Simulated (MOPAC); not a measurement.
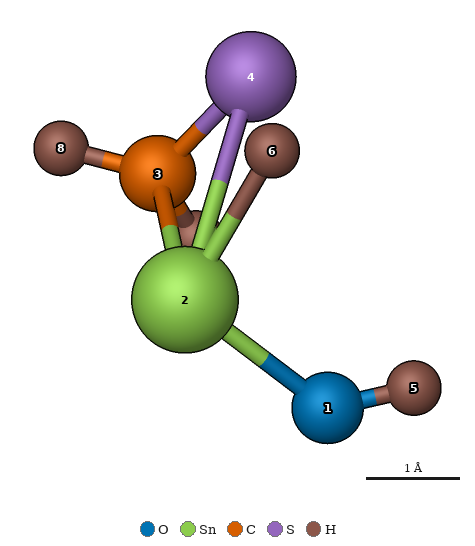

Fig. 1: The structure (ball-and-stick view, seen at a tilt; atoms are numbered from 1 in the order of the input). Sticks mark near contacts.

**Single-point calculation, with input and output: CH4OSSn**

System: CH4OSSn.
Method: PM6, closed shell, COSMO solvent toluene (MOPAC 23.2.5).

The geometry comes from this level: GFN2-xTB.

### Input (input.mop)
```
PM6 1SCF SINGLET ITRY=93 AM1 EPS=2.37 THREADS=1 AUX(PRECISION=6)
PM6 energy
[OH][SnH]1[CH2][S]1
O     0.000000  0    0.000000  0    0.000000  0   0   0   0
Sn    2.017133  1    0.000000  0    0.000000  0   1   0   0
C     2.610050  1   98.003460  1    0.000000  0   2   1   0
S     1.653443  1   81.545870  1  -93.631170  1   3   2   1
H     0.954366  1  128.983210  1   79.255290  1   1   2   3
H     1.968066  1  101.759060  1   -6.935100  1   2   1   5
H     1.081987  1  119.373560  1 -104.416350  1   3   4   6
H     1.081820  1  116.357700  1  154.587250  1   3   7   4
```

Command:
```bash
mopac input.mop
```

### Log
```
MOPAC v23.2.5
AM1 CALCULATION RESULTS

 *  AM1        - The AM1 Hamiltonian to be used
 *  PM6        - The PM6 Hamiltonian to be used
 *  SINGLET    - SPIN STATE DEFINED AS A SINGLET
 *  EPS=2.37   - USE COSMO IMPLICIT SOLVATION MODEL
 *  1SCF       - DO 1 SCF AND THEN STOP
 *  THREADS=1  - MULTI-THREADING NOT USED
 *  ITRY=      - DO A MAXIMUM OF    93 ITERATIONS FOR SCF
 *  AUX        - OUTPUT AUXILIARY INFORMATION

           ONLY ONE OF MNDO, MNDOD, AM1, PM3, RM1, PM6, PM7, PM8, AND INDO ALLOWED

          IMPOSSIBLE OPTION REQUESTED
 *
 *  Errors detected in keywords.  Job stopped here to avoid wasting time.
 *

 *                                                                            *
 *     Error and normal termination messages reported in this calculation     *
 *                                                                            *
 * IMPOSSIBLE OPTION REQUESTED                                                *
 * JOB ENDED NORMALLY                                                         *
 *                                                                            *

 TOTAL JOB TIME:             0.00 SECONDS

 == MOPAC DONE ==
```

### Outcome

| quantity | value |
| --- | --- |
| outcome | refused by the program |
| hardware | 1 thread of Intel Xeon (Granite Rapids), 96 GiB of memory available, shared host |

### What went wrong

Some settings of this run were drawn to be unusual or wrong. The program refused the input: “IMPOSSIBLE OPTION REQUESTED”
